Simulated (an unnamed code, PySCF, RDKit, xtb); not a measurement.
# C4H9FN2Si: which of the isomers drawn lies lowest?

A sample of isomers of C4H9FN2Si is drawn. Aim: find which of them has the lowest free energy at 298.15 K, then its properties. The sample is small against all isomers, and the most stable one of this formula need not be in it.

Plan: many cheap relaxations first (GFN2-xTB), then density-functional screening, relaxation at PBE0-D3(BJ)/def2-SVP, vibrations (at GFN2-xTB) and a final energy. The numbers are computed, not measured.

## 1. Candidates

Isomers were taken from a list of plausible structures; this is a sample, not all of them. That gives 7 candidates.

| label | SMILES | spin |
| --- | --- | --- |
| c445 | C#CCN(C)[Si@H](N)F | singlet |
| c593 | C=C(F)[SiH]1NCCN1 | singlet |
| c594 | CC1=NN([SiH3])C[C@@H]1F | singlet |
| c607 | CC#CCN[Si@H](N)F | singlet |
| c625 | N#C[Si@H](N)CCCF | singlet |
| c716 | F/C=C\[C@@H]1CN[SiH2]N1 | singlet |
| c761 | C=N[Si@H](F)NC1CC1 | singlet |

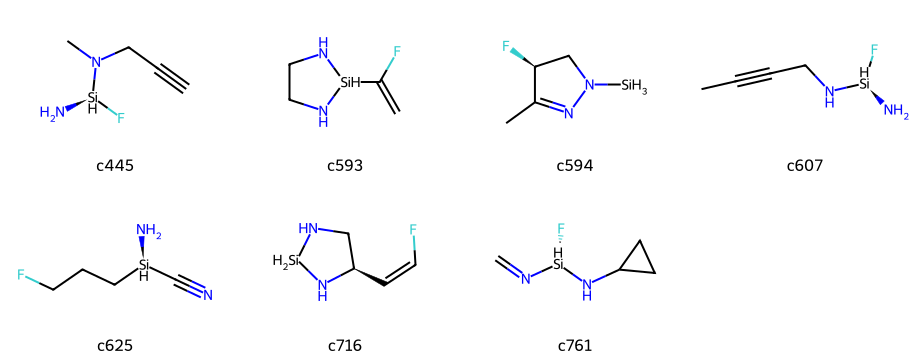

Structural formulas of the candidates.

Candidates are built by distance geometry, with a force field where one applies, in up to four conformers (letters a to d).

## 2. First filter: tight binding

All 24 starts are relaxed the same way. One of them, c607b (taken from a list of plausible isomers, embedded by distance geometry and MMFF94), in full:

File start.xyz:

```xyz
17
c607b
C     -1.882856    -2.767544    -2.460388
C     -1.962664    -1.824235    -1.279091
C     -2.026263    -1.074603    -0.356703
C     -2.048921    -0.159631     0.740067
F      1.668920     1.298483     0.917868
N     -0.887441     0.742741     0.810018
N      0.430117     0.406486     3.000922
Si     0.658681     0.218933     1.348725
H     -0.879107    -3.258401    -2.526346
H     -2.659797    -3.588918    -2.345458
H     -2.081029    -2.280445    -3.371840
H     -2.935213     0.513975     0.630370
H     -2.228432    -0.664086     1.675008
H     -0.709114     1.120009    -0.132609
H      1.023656    -1.097117     0.970942
H      1.306888     0.533383     3.395649
H     -0.113910     1.224204     3.103823
```

The run is started by

```bash
xtb start.xyz --gfn 2 --opt
```

What it wrote, shortened:

```text
* xtb version 6.7.1
[...]
          :  # basis functions                  47          :
[...]
          :  # electrons                        46          :
[...]
          :  Hamiltonian                  GFN2-xTB          :
[...]
          :  net charge                          0          :
          :  unpaired electrons                  0          :
[...]
   *** convergence criteria satisfied after 12 iterations ***
[...]
   *** GEOMETRY OPTIMIZATION CONVERGED AFTER 22 ITERATIONS ***
[...]
   *** convergence criteria satisfied after 3 iterations ***
[...]
         ::                     SUMMARY                     ::
         :::::::::::::::::::::::::::::::::::::::::::::::::::::
         :: total energy             -25.500954431758 Eh    ::
         :: gradient norm              0.000501424221 Eh/a0 ::
         :: HOMO-LUMO gap              5.909371204740 eV    ::
         ::.................................................::
         :: SCC energy               -25.865227537674 Eh    ::
         :: -> isotropic ES            0.051819765385 Eh    ::
         :: -> anisotropic ES          0.003920750699 Eh    ::
         :: -> anisotropic XC          0.010268468408 Eh    ::
         :: -> dispersion             -0.010936473988 Eh    ::
         :: repulsion energy           0.364273105916 Eh    ::
         :: add. restraining           0.000000000000 Eh    ::
         :: total charge               0.000000000000 e     ::
         :::::::::::::::::::::::::::::::::::::::::::::::::::::
[...]
        23        2.0000           -0.3689081             -10.0385 (HOMO)
        24                         -0.1517427              -4.1291 (LUMO)
[...]
          | TOTAL ENERGY              -25.500954431758 Eh   |
          | GRADIENT NORM               0.000501424221 Eh/α |
          | HOMO-LUMO GAP               5.909371204740 eV   |
           -------------------------------------------------
[...]
```

## 3. What the search left

24 of the 24 relaxations converged; 1 ended on a minimum already found. 23 distinct structures remain, the lowest 22 here:

| label | start | SMILES after | spin | energy (kcal/mol) |
| --- | --- | --- | --- | --- |
| c761d | drawn | C=N[Si@H](F)NC1CC1 | singlet | 0.0 |
| c761b | drawn | C=N[Si@H](F)NC1CC1 | singlet | 0.3 |
| c761c | drawn | C=N[Si@H](F)NC1CC1 | singlet | 1.2 |
| c607b | drawn | CC#CCN[Si@H](N)F | singlet | 1.7 |
| c607a | drawn | CC#CCN[Si@H](N)F | singlet | 2.1 |
| c761a | drawn | C=N[Si@H](F)NC1CC1 | singlet | 2.3 |
| c607d | drawn | CC#CCN[Si@H](N)F | singlet | 2.5 |
| c607c | drawn | CC#CCN[Si@H](N)F | singlet | 4.2 |
| c445a | drawn | C#CCN(C)[Si@H](N)F | singlet | 7.6 |
| c445b | drawn | C#CCN(C)[Si@H](N)F | singlet | 7.7 |
| c445d | drawn | C#CCN(C)[Si@H](N)F | singlet | 8.4 |
| c445c | drawn | C#CCN(C)[Si@H](N)F | singlet | 8.5 |
| c716a | drawn | F/C=C\[C@@H]1CN[SiH2]N1 | singlet | 17.7 |
| c594a | drawn | CC1=NN([SiH3])C[C@@H]1F | singlet | 18.0 |
| c716d | drawn | F/C=C\[C@@H]1CN[SiH2]N1 | singlet | 19.5 |
| c716b | drawn | F/C=C\[C@@H]1CN[SiH2]N1 | singlet | 20.0 |
| c716c | drawn | F/C=C\[C@@H]1CN[SiH2]N1 | singlet | 21.7 |
| c593b | drawn | C=C(F)[SiH]1NCCN1 | singlet | 27.0 |
| c593c | drawn | C=C(F)[SiH]1NCCN1 | singlet | 29.8 |
| c625c | drawn | N#C[Si@H](N)CCCF | singlet | 51.4 |
| c625d | drawn | N#C[Si@H](N)CCCF | singlet | 51.6 |
| c625a | drawn | N#C[Si@H](N)CCCF | singlet | 51.7 |

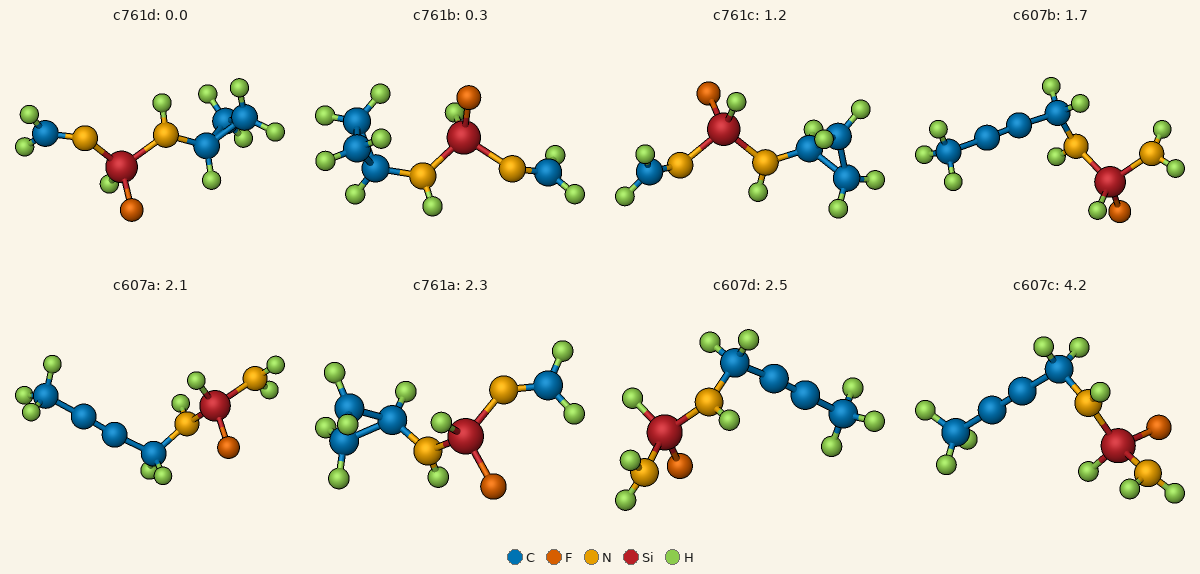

The 8 lowest minima that did not fall apart, with their GFN2-xTB energies in kcal/mol.

## 4. Screening with a density functional

A choice of the minima (the low ones first, few conformers of a pattern, up to a cap) and the lowest that fell apart get a single point at r2SCAN-D4/def2-SVP on the tight-binding geometry, and one at HF/STO-3G for comparison. The lowest singlets are also tried as triplets at the same geometry (label ending in t). Within 30 kcal/mol but not screened, among others: c761c, c761a, c607d, c607c, c445d, c445c, c716b, c716c. The first, c761d:

File input.yaml:

```yaml
basis:
  gaussian:
    orbitals: def2-SVP
crystal:
  periodic: [false, false, false]
  atoms:
    - {symbol: C, position_ang: [0.197052, 2.821981, -3.237112]}
    - {symbol: C, position_ang: [-0.003267, -1.131069, 0.152996]}
    - {symbol: C, position_ang: [0.783929, -2.397828, -0.034352]}
    - {symbol: C, position_ang: [0.929538, -1.591384, 1.228046]}
    - {symbol: F, position_ang: [-2.082563, 1.231379, -0.959403]}
    - {symbol: "N", position_ang: [0.095852, 2.171707, -2.180481]}
    - {symbol: "N", position_ang: [0.293773, 0.038150, -0.597051]}
    - {symbol: Si, position_ang: [-0.758572, 0.742197, -1.740078]}
    - {symbol: H, position_ang: [0.773163, 3.744502, -3.239053]}
    - {symbol: H, position_ang: [-0.250345, 2.539987, -4.195279]}
    - {symbol: H, position_ang: [-1.311392, -0.126323, -2.773152]}
    - {symbol: H, position_ang: [1.283656, 0.214745, -0.668907]}
    - {symbol: H, position_ang: [-1.066430, -1.223914, 0.328451]}
    - {symbol: H, position_ang: [1.603981, -2.383577, -0.736680]}
    - {symbol: H, position_ang: [0.267507, -3.343663, 0.014513]}
    - {symbol: H, position_ang: [1.847135, -1.040365, 1.369714]}
    - {symbol: H, position_ang: [0.513918, -1.984277, 2.142644]}
hamiltonian:
  xc: r2scan
  dispersion: d4
scf:
  lower_state_search: "off"
```

The run is started by

```bash
dft run input.yaml --threads 4 --pin off --max-ram 7830MiB --events-out events.jsonl --progress --plain --runs-dir runs
```

What it wrote, shortened:

```text
Warning: RAYON_NUM_THREADS=4 ignored (pool sized by the plan → 4); use --threads N
Functional definition: r2SCAN
  name "r2SCAN"
[...]
1842 factors; their error is unknown
[...]
mean field -17854.01780153 eV, -656.1230523182 hartree, gradient 5.6e-6 eV, S^2 0.000000; 0 other end points of the search recorded, 0 dependent functions left out
reference -17854.01781433 eV, -656.1230527886 hartree; 35, 35 occupied and 126, 126 virtual orbitals, 1842 factors
Total energy: -17854.12328225 eV, -656.1269286632 hartree
Checks for a lower state left out: stability, starts, cluster_reference, orbital_swaps, neighbouring_geometries, increment
```

Wall time 1.9 s (4 threads of Arm Neoverse V2, shared host); peak memory 0.22 GiB.

Relative energies in kcal/mol, each column from its lowest structure that stays in one piece:

| label | SMILES | spin | GFN2-xTB | HF/STO-3G | r2SCAN-D4/def2-SVP |
| --- | --- | --- | --- | --- | --- |
| c607a | CC#CCN[Si@H](N)F | singlet | 2.1 | 19.9 | 0.0 |
| c607b | CC#CCN[Si@H](N)F | singlet | 1.7 | 20.1 | 0.2 |
| c761b | C=N[Si@H](F)NC1CC1 | singlet | 0.3 | 23.2 | 4.7 |
| c761d | C=N[Si@H](F)NC1CC1 | singlet | 0.0 | 24.8 | 8.9 |
| c445b | C#CCN(C)[Si@H](N)F | singlet | 7.7 | 28.9 | 12.0 |
| c445a | C#CCN(C)[Si@H](N)F | singlet | 7.6 | 29.0 | 12.0 |
| c593b | C=C(F)[SiH]1NCCN1 | singlet | 27.0 | 0.0 | 26.8 |
| c593c | C=C(F)[SiH]1NCCN1 | singlet | 29.8 | 0.7 | 28.5 |
| c716a | F/C=C\[C@@H]1CN[SiH2]N1 | singlet | 17.7 | 9.2 | 32.7 |
| c716d | F/C=C\[C@@H]1CN[SiH2]N1 | singlet | 19.5 | 11.0 | 34.7 |
| c594a | CC1=NN([SiH3])C[C@@H]1F | singlet | 18.0 | 5.9 | 49.7 |
| c761bt | C=N[Si@H](F)NC1CC1 | triplet | – | – | 79.2 |
| c607at | CC#CCN[Si@H](N)F | triplet | – | – | 125.5 |

Measured from c607a, GFN2-xTB misplaces c594a by 34 kcal/mol against r2SCAN-D4/def2-SVP, so minima dropped on its energies alone could hide the lowest isomer.

## 5. Third filter: density-functional geometries

3 candidates are relaxed at PBE0-D3(BJ)/def2-SVP (chosen among the lowest in one piece, one conformer a pattern). The first, c607a:

File input.yaml:

```yaml
crystal:
  periodic: [false, false, false]
  atoms:
    - {symbol: C, position_ang: [-2.957922, 1.764840, 1.709933]}
    - {symbol: C, position_ang: [-2.290385, 0.511470, 1.430470]}
    - {symbol: C, position_ang: [-1.757902, -0.543887, 1.230192]}
    - {symbol: C, position_ang: [-1.048483, -1.771989, 0.908118]}
    - {symbol: F, position_ang: [1.984337, -1.982220, 1.605802]}
    - {symbol: N, position_ang: [0.009689, -1.574602, -0.067081]}
    - {symbol: N, position_ang: [2.517925, -1.208774, -1.046602]}
    - {symbol: Si, position_ang: [1.570114, -1.019659, 0.368473]}
    - {symbol: H, position_ang: [-2.372832, 2.592947, 1.309911]}
    - {symbol: H, position_ang: [-3.945878, 1.775076, 1.250039]}
    - {symbol: H, position_ang: [-3.066745, 1.897485, 2.785957]}
    - {symbol: H, position_ang: [-0.595837, -2.176102, 1.817128]}
    - {symbol: H, position_ang: [-1.761611, -2.509720, 0.517579]}
    - {symbol: H, position_ang: [-0.357151, -1.246627, -0.947886]}
    - {symbol: H, position_ang: [1.784865, 0.317641, 0.896023]}
    - {symbol: H, position_ang: [2.409164, -2.039268, -1.604421]}
    - {symbol: H, position_ang: [3.484139, -0.934830, -1.014411]}
basis:
  gaussian:
    orbitals: def2-SVP
hamiltonian:
  xc: {name: PBE0}
  dispersion: d3bj
scf:
  lower_state_search: off
relax:
  f_tol: 0.006
```

The run is started by

```bash
dft run input.yaml --threads 4 --pin off --max-ram 7830MiB --events-out events.jsonl --progress --plain --runs-dir runs
```

What it wrote:

```text
Warning: RAYON_NUM_THREADS=4 ignored (pool sized by the plan → 4); use --threads N
The last accepted step is kept in runs//last_step.txt (removed where the run ends without a failure and the disk answers)
Functional definition: PBE0
  name "PBE0"
  parameter a = 0.25
  parameter kappa = 0.804
  parameter beta = 0.06672455060314922
  exchange = (1 - a)*pbe_x(kappa = kappa, mu = beta*pi^2/3) + a*exact_x
  correlation = pbe_c(beta = beta)
these checks for a lower state are left out or cut short: stability, starts, cluster_reference, orbital_swaps, neighbouring_geometries, increment
1780 factors; integrals over basis functions are off by at most 4.3e-4 eV
mean field evaluation 1: about -17833.9687 eV, gradient 7.6e1 eV
mean field evaluation 2: about -17829.5919 eV, gradient 8.8e1 eV
mean field evaluation 4: about -17846.0958 eV, gradient 2.7e0 eV
mean field evaluation 8: about -17846.1559 eV, gradient 1.0e-1 eV
mean field evaluation 16: about -17846.1559 eV, gradient 1.6e-5 eV
mean field -17846.15590724 eV, -655.8341330320 hartree, gradient 4.1e-6 eV, S^2 0.000000; 0 other end points of the search recorded, 0 dependent functions left out
the calculation of the forces begins
reference -17846.15594320 eV, -655.8341343535 hartree; 35, 35 occupied and 126, 126 virtual orbitals, 1780 factors
relax step   1: F+E_penalty+E_count = -17846.49129157 eV  Δ(F+E_penalty+E_count) = +0.000e0 eV  max|allowed force component| = 9.644e-1 eV/Å  Δτ_max = 0.0000 Å  (16 SCF iters, accepted)
these checks for a lower state are left out or cut short: stability, starts, cluster_reference, orbital_swaps, neighbouring_geometries, increment
1780 factors; integrals over basis functions are off by at most 4.7e-4 eV
mean field -17846.22957728 eV, -655.8368403560 hartree, gradient 2.0e-6 eV, S^2 0.000000; 0 other end points of the search recorded, 0 dependent functions left out
the calculation of the forces begins
reference -17846.22961349 eV, -655.8368416867 hartree; 35, 35 occupied and 126, 126 virtual orbitals, 1780 factors
relax step   2: F+E_penalty+E_count = -17846.56163917 eV  Δ(F+E_penalty+E_count) = -7.035e-2 eV  max|allowed force component| = 2.923e-1 eV/Å  Δτ_max = 0.0915 Å  (21 SCF iters, accepted)
these checks for a lower state are left out or cut short: stability, starts, cluster_reference, orbital_swaps, neighbouring_geometries, increment
1780 factors; integrals over basis functions are off by at most 5.0e-4 eV
mean field evaluation 32: about -17846.2447 eV, gradient 1.6e-6 eV
mean field -17846.24470043 eV, -655.8373961218 hartree, gradient 2.1e-6 eV, S^2 0.000000; 0 other end points of the search recorded, 0 dependent functions left out
the calculation of the forces begins
reference -17846.24473680 eV, -655.8373974582 hartree; 35, 35 occupied and 126, 126 virtual orbitals, 1780 factors
relax step   3: F+E_penalty+E_count = -17846.57537288 eV  Δ(F+E_penalty+E_count) = -1.373e-2 eV  max|allowed force component| = 2.096e-1 eV/Å  Δτ_max = 0.0946 Å  (20 SCF iters, accepted)
[... from here on, the SCF cycles and remarks between the steps are left out ...]
relax step   4: F+E_penalty+E_count = -17846.58091788 eV  Δ(F+E_penalty+E_count) = -5.545e-3 eV  max|allowed force component| = 1.666e-1 eV/Å  Δτ_max = 0.0632 Å  (22 SCF iters, accepted)
relax step   5: F+E_penalty+E_count = -17846.58571732 eV  Δ(F+E_penalty+E_count) = -4.799e-3 eV  max|allowed force component| = 9.401e-2 eV/Å  Δτ_max = 0.0813 Å  (20 SCF iters, accepted)
relax step   6: F+E_penalty+E_count = -17846.58716979 eV  Δ(F+E_penalty+E_count) = -1.452e-3 eV  max|allowed force component| = 5.831e-2 eV/Å  Δτ_max = 0.0467 Å  (21 SCF iters, accepted)
relax step   7: F+E_penalty+E_count = -17846.58779955 eV  Δ(F+E_penalty+E_count) = -6.298e-4 eV  max|allowed force component| = 3.201e-2 eV/Å  Δτ_max = 0.0499 Å  (21 SCF iters, accepted)
relax step   8: F+E_penalty+E_count = -17846.58794675 eV  Δ(F+E_penalty+E_count) = -1.472e-4 eV  max|allowed force component| = 2.446e-2 eV/Å  Δτ_max = 0.0300 Å  (22 SCF iters, accepted)
relax step   9: F+E_penalty+E_count = -17846.58807988 eV  Δ(F+E_penalty+E_count) = -1.331e-4 eV  max|allowed force component| = 8.510e-3 eV/Å  Δτ_max = 0.0073 Å  (14 SCF iters, accepted)
relax step  10: F+E_penalty+E_count = -17846.58812143 eV  Δ(F+E_penalty+E_count) = -4.155e-5 eV  max|allowed force component| = 6.938e-3 eV/Å  Δτ_max = 0.0084 Å  (14 SCF iters, accepted)
relax step  11: F+E_penalty+E_count = -17846.58814149 eV  Δ(F+E_penalty+E_count) = -2.006e-5 eV  max|allowed force component| = 3.185e-3 eV/Å  Δτ_max = 0.0094 Å  (14 SCF iters, accepted)
relax step  12: F+E_penalty+E_count = -17846.58815362 eV  Δ(F+E_penalty+E_count) = -1.213e-5 eV  max|allowed force component| = 3.566e-3 eV/Å  Δτ_max = 0.0103 Å  (14 SCF iters, accepted)
these checks for a lower state are left out or cut short: stability, starts, cluster_reference, orbital_swaps, neighbouring_geometries, increment
1780 factors; integrals over basis functions are off by at most 4.9e-4 eV
mean field evaluation 96: about -17846.2604 eV, gradient 2.0e-4 eV
mean field -17846.26035270 eV, -655.8379713319 hartree, gradient 2.4e-6 eV, S^2 0.000000; 0 other end points of the search recorded, 0 dependent functions left out
the calculation of the forces begins
reference -17846.26038942 eV, -655.8379726815 hartree; 35, 35 occupied and 126, 126 virtual orbitals, 1780 factors
relax step  13: F+E_penalty+E_count = -17846.58815985 eV  Δ(F+E_penalty+E_count) = -6.224e-6 eV  max|allowed force component| = 2.857e-3 eV/Å  Δτ_max = 0.0063 Å  (13 SCF iters, accepted)
Total energy: -17846.58819657 eV, -655.8500193719 hartree
Atom 0 at    -3.127107     1.761336     1.808838 Å, force     0.000379    -0.000229    -0.000077 eV/Å
Atom 1 at    -2.389133     0.554252     1.473684 Å, force    -0.000597     0.000804    -0.000925 eV/Å
Atom 2 at    -1.770937    -0.453133     1.202455 Å, force    -0.000104    -0.000241     0.001201 eV/Å
Atom 3 at    -1.011717    -1.656806     0.846320 Å, force     0.000615     0.000316    -0.000445 eV/Å
Atom 4 at     1.910895    -1.954108     1.665602 Å, force    -0.001020    -0.000093    -0.001503 eV/Å
Atom 5 at     0.053142    -1.440045    -0.112645 Å, force     0.002041     0.001228     0.000327 eV/Å
Atom 6 at     2.648000    -1.461905    -1.026429 Å, force    -0.002857    -0.002625     0.000723 eV/Å
Atom 7 at     1.674443    -1.065729     0.314441 Å, force     0.001022    -0.000184     0.001715 eV/Å
Atom 8 at    -2.624418     2.656255     1.409450 Å, force    -0.000219    -0.000345     0.000032 eV/Å
Atom 9 at    -4.147061     1.736953     1.393911 Å, force     0.000256    -0.000014     0.000206 eV/Å
Atom 10 at    -3.211384     1.885977     2.899885 Å, force     0.000095     0.000064    -0.000103 eV/Å
Atom 11 at    -0.566866    -2.088724     1.757507 Å, force     0.000134    -0.000063     0.000205 eV/Å
Atom 12 at    -1.713282    -2.422734     0.468736 Å, force    -0.000134    -0.000184    -0.000154 eV/Å
Atom 13 at    -0.274798    -1.108454    -1.013616 Å, force    -0.000146    -0.000397     0.000177 eV/Å
Atom 14 at     2.038781     0.318476     0.715615 Å, force    -0.000800     0.000097    -0.000920 eV/Å
Atom 15 at     2.547454    -2.349207    -1.505397 Å, force     0.001112     0.000939    -0.000968 eV/Å
Atom 16 at     3.569473    -1.060623    -1.149133 Å, force     0.000223     0.000928     0.000509 eV/Å
Dipole moment:    -0.045131     0.129178    -0.427262 e Å
Checks for a lower state left out: stability, starts, cluster_reference, orbital_swaps, neighbouring_geometries, increment
```

It took 28 s on 4 threads of Arm Neoverse V2, shared host; peak memory 0.44 GiB.

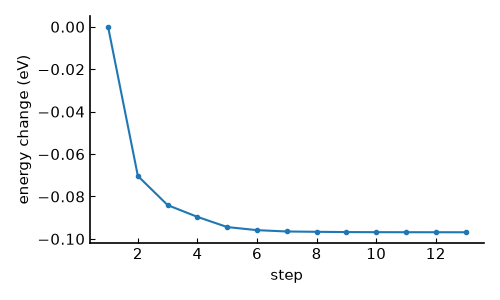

Energy along the run, all evaluated steps.

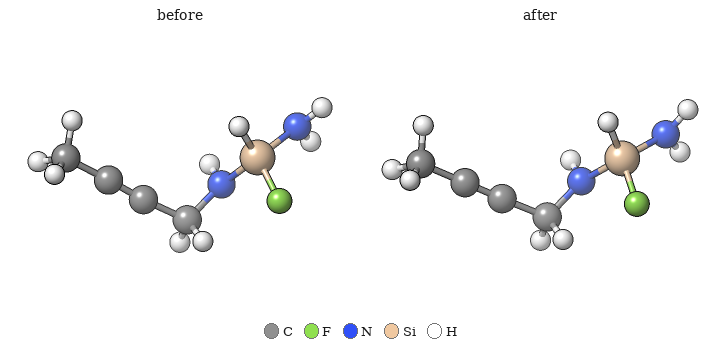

Before and after, at one scale.

After the run. Bond lengths: C1–C2 1.454 Å, C2–C3 1.213 Å, C3–C4 1.467 Å, C4–N6 1.449 Å, F5–Si8 1.634 Å, N6–Si8 1.718 Å, N7–Si8 1.704 Å, C1–H9 1.101 Å, C1–H10 1.101 Å, C1–H11 1.101 Å, C4–H12 1.102 Å, C4–H13 1.105 Å, N6–H14 1.015 Å, Si8–H15 1.487 Å, N7–H16 1.013 Å, N7–H17 1.013 Å. Some angles: C1–C2–C3 179.6°, C2–C3–C4 178.7°, C3–C4–N6 114.7°, C4–N6–Si8 124.2°, F5–Si8–N6 102.9°, F5–Si8–N7 116.2°, N6–Si8–N7 107.0°, C2–C1–H9 111.1°, C2–C1–H10 111.4°, C2–C1–H11 111.2°.

## 6. After refinement

| label | spin | r2SCAN-D4/def2-SVP (kcal/mol) | PBE0-D3(BJ)/def2-SVP, relaxed (kcal/mol) | time |
| --- | --- | --- | --- | --- |
| c607a | singlet | 0.0 | 0.0 | 28 s |
| c761b | singlet | 4.7 | 1.5 | 42 s |
| c445b | singlet | 12.0 | 12.0 | 23 s |

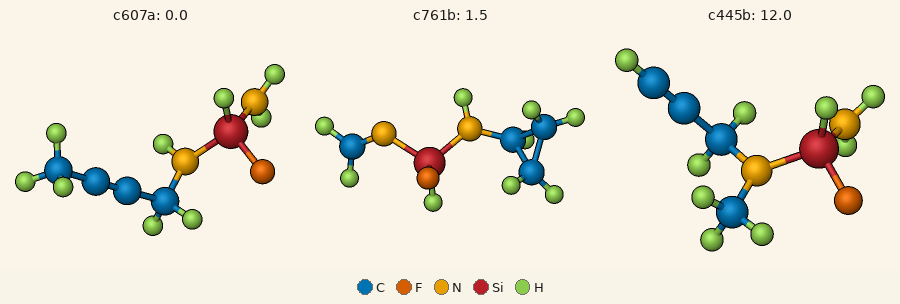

The relaxed structures, with energies at PBE0-D3(BJ)/def2-SVP in kcal/mol.

(Part 1 of 3 ends here.)
